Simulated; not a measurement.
# Run report: AlNH₂F, geometry relaxation

System: AlNH₂F, multiplicity 2.
Method: PBE0/def2-SVP, UKS.

Figures and captions count atoms from 1; the log counts them from 0 in places.

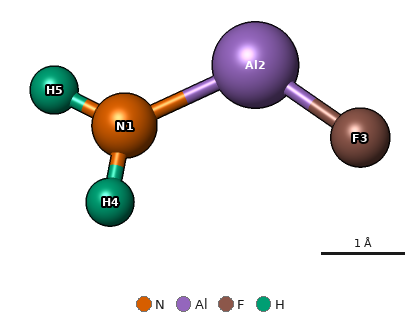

The starting structure (ball-and-stick view, seen at a tilt; atoms are numbered from 1 in the order of the input). Sticks mark near contacts. Bond lengths as drawn: Al–F 1.64 Å, Al–N 1.76 Å and H–N 1.01 Å.

**The input**
```yaml
crystal:
  periodic: [false, false, false]
  atoms:
    - symbol: N
      position_ang: [-0.569800, 0.926800, -0.530800]
    - symbol: Al
      position_ang: [-0.133300, -0.630000, 0.151800]
    - symbol: F
      position_ang: [-1.265600, -1.822100, 0.146500]
    - symbol: H
      position_ang: [-1.473200, 1.130200, -0.925100]
    - symbol: H
      position_ang: [0.029600, 1.732300, -0.586700]
basis:
  gaussian:
    orbitals: def2-SVP
relax: {}
total_charge: 0
hamiltonian:
  xc: {name: PBE0}
magnetization:
  spin_polarized: true
  initial_magnetization: 1
```

Run on 1 thread of Arm Neoverse V2, 24 GiB of memory available, shared host.

Command:
```bash
dft run run.yaml --threads 1 --pin off --max-ram 3480MiB --events-out events.jsonl --progress --plain --runs-dir runs
```

**Log**
```
The last accepted step is kept in runs//last_step.txt (removed where the run ends without a failure and the disk answers)
Functional definition: PBE0
  name "PBE0"
  parameter a = 0.25
  parameter kappa = 0.804
  parameter beta = 0.06672455060314922
  exchange = (1 - a)*pbe_x(kappa = kappa, mu = beta*pi^2/3) + a*exact_x
  correlation = pbe_c(beta = beta)
572 factors; integrals over basis functions are off by at most 3.7e-4 eV
mean field evaluation 1: about -10817.2509 eV, gradient 4.5e1 eV
mean field evaluation 2: about -10799.4452 eV, gradient 7.3e1 eV
mean field evaluation 4: about -10825.0515 eV, gradient 5.8e0 eV
mean field evaluation 8: about -10825.1729 eV, gradient 2.3e-2 eV
mean field evaluation 16: about -10825.1730 eV, gradient 3.8e-5 eV
mean field -10825.17295181 eV, -397.8177684131 hartree, gradient 3.8e-5 eV, S^2 0.751800; 0 other end points of the search recorded, 0 dependent functions left out
the calculation of the forces begins
reference -10825.17298000 eV, -397.8177694492 hartree; 16, 15 occupied and 40, 41 virtual orbitals, 572 factors
relax step   1: F+E_penalty+E_count = -10825.17295181 eV  Δ(F+E_penalty+E_count) = +0.000e0 eV  max|allowed force component| = 7.618e-1 eV/Å  Δτ_max = 0.0000 Å  (26 SCF iters, accepted)
these checks for a lower state are left out or cut short: starts, cluster_reference, orbital_swaps, neighbouring_geometries, increment
572 factors; integrals over basis functions are off by at most 3.9e-4 eV
mean field -10825.18747445 eV, -397.8183021106 hartree, gradient 9.2e-6 eV, S^2 0.751845; 0 other end points of the search recorded, 0 dependent functions left out
the calculation of the forces begins
reference -10825.18750260 eV, -397.8183031448 hartree; 16, 15 occupied and 40, 41 virtual orbitals, 572 factors
relax step   2: F+E_penalty+E_count = -10825.18747445 eV  Δ(F+E_penalty+E_count) = -1.452e-2 eV  max|allowed force component| = 4.284e-1 eV/Å  Δτ_max = 0.0122 Å  (30 SCF iters, accepted)
these checks for a lower state are left out or cut short: starts, cluster_reference, orbital_swaps, neighbouring_geometries, increment
572 factors; integrals over basis functions are off by at most 3.9e-4 eV
mean field -10825.19268212 eV, -397.8184934887 hartree, gradient 9.4e-6 eV, S^2 0.751888; 0 other end points of the search recorded, 0 dependent functions left out
the calculation of the forces begins
reference -10825.19271017 eV, -397.8184945198 hartree; 16, 15 occupied and 40, 41 virtual orbitals, 572 factors
relax step   3: F+E_penalty+E_count = -10825.19268212 eV  Δ(F+E_penalty+E_count) = -5.208e-3 eV  max|allowed force component| = 2.912e-2 eV/Å  Δτ_max = 0.0131 Å  (31 SCF iters, accepted)
these checks for a lower state are left out or cut short: starts, cluster_reference, orbital_swaps, neighbouring_geometries, increment
572 factors; integrals over basis functions are off by at most 3.9e-4 eV
mean field evaluation 32: about -10825.1927 eV, gradient 5.1e-2 eV
mean field -10825.19272455 eV, -397.8184950480 hartree, gradient 3.7e-5 eV, S^2 0.751889; 0 other end points of the search recorded, 0 dependent functions left out
the calculation of the forces begins
reference -10825.19275260 eV, -397.8184960788 hartree; 16, 15 occupied and 40, 41 virtual orbitals, 572 factors
relax step   4: F+E_penalty+E_count = -10825.19272455 eV  Δ(F+E_penalty+E_count) = -4.243e-5 eV  max|allowed force component| = 1.731e-2 eV/Å  Δτ_max = 0.0009 Å  (20 SCF iters, accepted)
these checks for a lower state are left out or cut short: starts, cluster_reference, orbital_swaps, neighbouring_geometries, increment
572 factors; integrals over basis functions are off by at most 3.9e-4 eV
mean field -10825.19275029 eV, -397.8184959940 hartree, gradient 4.6e-5 eV, S^2 0.751890; 0 other end points of the search recorded, 0 dependent functions left out
the calculation of the forces begins
reference -10825.19277834 eV, -397.8184970246 hartree; 16, 15 occupied and 40, 41 virtual orbitals, 572 factors
relax step   5: F+E_penalty+E_count = -10825.19275029 eV  Δ(F+E_penalty+E_count) = -2.574e-5 eV  max|allowed force component| = 1.712e-2 eV/Å  Δτ_max = 0.0020 Å  (22 SCF iters, accepted)
these checks for a lower state are left out or cut short: starts, cluster_reference, orbital_swaps, neighbouring_geometries, increment
572 factors; integrals over basis functions are off by at most 3.9e-4 eV
mean field -10825.19275369 eV, -397.8184961190 hartree, gradient 1.3e-5 eV, S^2 0.751891; 0 other end points of the search recorded, 0 dependent functions left out
the calculation of the forces begins
reference -10825.19278175 eV, -397.8184971503 hartree; 16, 15 occupied and 40, 41 virtual orbitals, 572 factors
relax step   6: F+E_penalty+E_count = -10825.19275369 eV  Δ(F+E_penalty+E_count) = -3.401e-6 eV  max|allowed force component| = 1.649e-2 eV/Å  Δτ_max = 0.0050 Å  (24 SCF iters, accepted)
these checks for a lower state are left out or cut short: starts, cluster_reference, orbital_swaps, neighbouring_geometries, increment
572 factors; integrals over basis functions are off by at most 3.9e-4 eV
mean field -10825.19276453 eV, -397.8184965171 hartree, gradient 5.6e-5 eV, S^2 0.751892; 0 other end points of the search recorded, 0 dependent functions left out
the calculation of the forces begins
reference -10825.19279258 eV, -397.8184975482 hartree; 16, 15 occupied and 40, 41 virtual orbitals, 572 factors
relax step   7: F+E_penalty+E_count = -10825.19276453 eV  Δ(F+E_penalty+E_count) = -1.083e-5 eV  max|allowed force component| = 1.471e-3 eV/Å  Δτ_max = 0.0019 Å  (22 SCF iters, accepted)
572 factors; integrals over basis functions are off by at most 3.9e-4 eV
mean field evaluation 64: about -10825.1928 eV, gradient 3.5e-4 eV
```

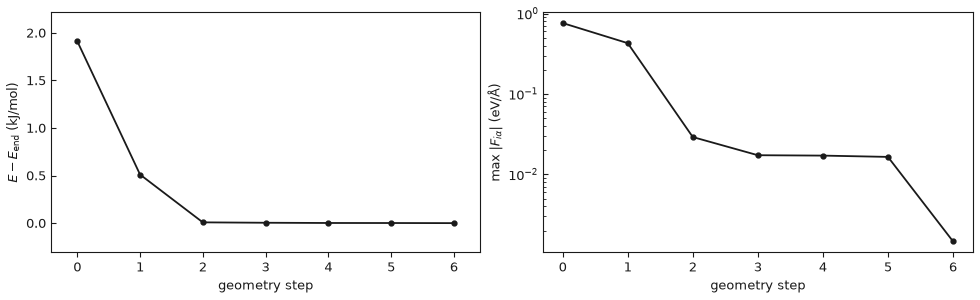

Progress of the relaxation, step by step (the first geometry is step 0 here and step 1 in the log).

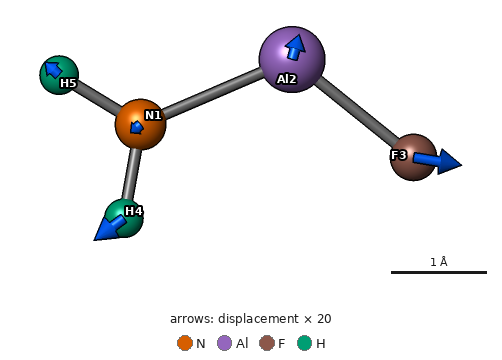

The starting structure with the displacements as blue arrows, magnified 20 times (ball-and-stick view, seen on its broad side). The two geometries are laid on each other by the best rigid fit. The atom that moves furthest after the best rigid fit is F3 (0.026 Å). Largest moves by element: F 0.026 Å, H 0.020 Å, Al 0.014 Å, N 0.007 Å. Among the contacts that change: Al2–F3 1.644 → 1.673 Å, N1–Al2 1.755 → 1.771 Å, N1–H4 1.006 → 1.016 Å, N1–H5 1.006 → 1.014 Å. Over 6 geometry steps the energy falls by 1.91 kJ/mol. The largest force component goes from 0.76 to 0.0015 eV/Å. (Atoms are counted from 1 in the order of the input.)

```
mean field -10825.19276453 eV, -397.8184965171 hartree, gradient 5.6e-5 eV, S^2 0.751892; 1 other end points of the search recorded, 0 dependent functions left out
the calculation of the forces begins
reference -10825.19279258 eV, -397.8184975482 hartree; 16, 15 occupied and 40, 41 virtual orbitals, 572 factors
Total energy: -10825.19279258 eV, -397.8184975482 hartree
Atom 0 at    -0.573338     0.932404    -0.534018 Å, force     0.000509     0.001471    -0.000316 eV/Å
Atom 1 at    -0.120991    -0.634169     0.157754 Å, force    -0.000008     0.001011    -0.000297 eV/Å
Atom 2 at    -1.272930    -1.846896     0.152154 Å, force    -0.000400    -0.000357    -0.000059 eV/Å
Atom 3 at    -1.482399     1.146233    -0.933754 Å, force    -0.000857    -0.001419     0.000196 eV/Å
Atom 4 at     0.037359     1.739628    -0.586436 Å, force     0.000757    -0.000707     0.000476 eV/Å
Dipole moment:     0.201451     0.445325    -0.077762 e Å
```

**Trajectory as extended XYZ (Å, eV, eV/Å), 7 frames, from step=1 to step=7**
```
5
Properties=species:S:1:pos:R:3:forces:R:3 step=1 energy=-10825.17295
N    -0.5698    0.9268   -0.5308    0.0301  -0.0215   0.0180
Al   -0.1333   -0.6300    0.1518    0.7618   0.2630   0.1857
F    -1.2656   -1.8221    0.1465   -0.6209  -0.6368  -0.0088
H    -1.4732    1.1302   -0.9251   -0.4036   0.1123  -0.1832
H     0.0296    1.7323   -0.5867    0.2325   0.2830  -0.0118
5
Properties=species:S:1:pos:R:3:forces:R:3 step=2 energy=-10825.18747
N    -0.5696    0.9295   -0.5316   -0.0546   0.0795  -0.0466
Al   -0.1281   -0.6336    0.1550    0.4284   0.1844   0.0922
F    -1.2696   -1.8334    0.1488   -0.3518  -0.3566  -0.0064
H    -1.4794    1.1356   -0.9291   -0.0771   0.0369  -0.0402
H     0.0344    1.7392   -0.5874    0.0551   0.0558   0.0010
5
Properties=species:S:1:pos:R:3:forces:R:3 step=3 energy=-10825.19268
N    -0.5702    0.9329   -0.5331   -0.0257  -0.0097  -0.0059
Al   -0.1214   -0.6350    0.1580    0.0291   0.0178   0.0044
F    -1.2750   -1.8451    0.1507   -0.0163  -0.0112  -0.0021
H    -1.4812    1.1411   -0.9316    0.0004   0.0053  -0.0017
H     0.0356    1.7433   -0.5884    0.0124  -0.0022   0.0052
5
Properties=species:S:1:pos:R:3:forces:R:3 step=4 energy=-10825.19273
N    -0.5708    0.9327   -0.5332   -0.0173  -0.0029  -0.0052
Al   -0.1205   -0.6347    0.1582    0.0060   0.0022   0.0014
F    -1.2752   -1.8450    0.1507    0.0011   0.0027  -0.0005
H    -1.4817    1.1416   -0.9319    0.0046   0.0033   0.0006
H     0.0359    1.7426   -0.5880    0.0055  -0.0053   0.0038
5
Properties=species:S:1:pos:R:3:forces:R:3 step=5 energy=-10825.19275
N    -0.5723    0.9323   -0.5336    0.0171  -0.0012   0.0066
Al   -0.1198   -0.6343    0.1582   -0.0050   0.0025  -0.0026
F    -1.2746   -1.8446    0.1508    0.0036  -0.0005   0.0014
H    -1.4822    1.1429   -0.9326   -0.0109   0.0060  -0.0059
H     0.0366    1.7409   -0.5871   -0.0048  -0.0069   0.0005
5
Properties=species:S:1:pos:R:3:forces:R:3 step=6 energy=-10825.19275
N    -0.5738    0.9327   -0.5343    0.0000   0.0077  -0.0026
Al   -0.1220   -0.6336    0.1572    0.0026  -0.0165   0.0065
F    -1.2721   -1.8484    0.1529    0.0029   0.0077  -0.0016
H    -1.4825    1.1475   -0.9342   -0.0028   0.0016  -0.0015
H     0.0381    1.7391   -0.5860   -0.0027  -0.0006  -0.0007
5
Properties=species:S:1:pos:R:3:forces:R:3 step=7 energy=-10825.19276
N    -0.5733    0.9324   -0.5340    0.0005   0.0015  -0.0003
Al   -0.1210   -0.6342    0.1578    0.0000   0.0010  -0.0003
F    -1.2729   -1.8469    0.1522   -0.0004  -0.0004  -0.0001
H    -1.4824    1.1462   -0.9338   -0.0009  -0.0014   0.0002
H     0.0374    1.7396   -0.5864    0.0008  -0.0007   0.0005
```

**Results in brief**

```csv
quantity,value
outcome,converged
total energy,−397.818498 hartree
basis functions,56
largest force,0.002 eV/Å
⟨S²⟩,0.752
SCF solution under orbital rotations,stable
dipole moment,2.38 D
wall time,18 s
peak memory,0.14 GiB
```
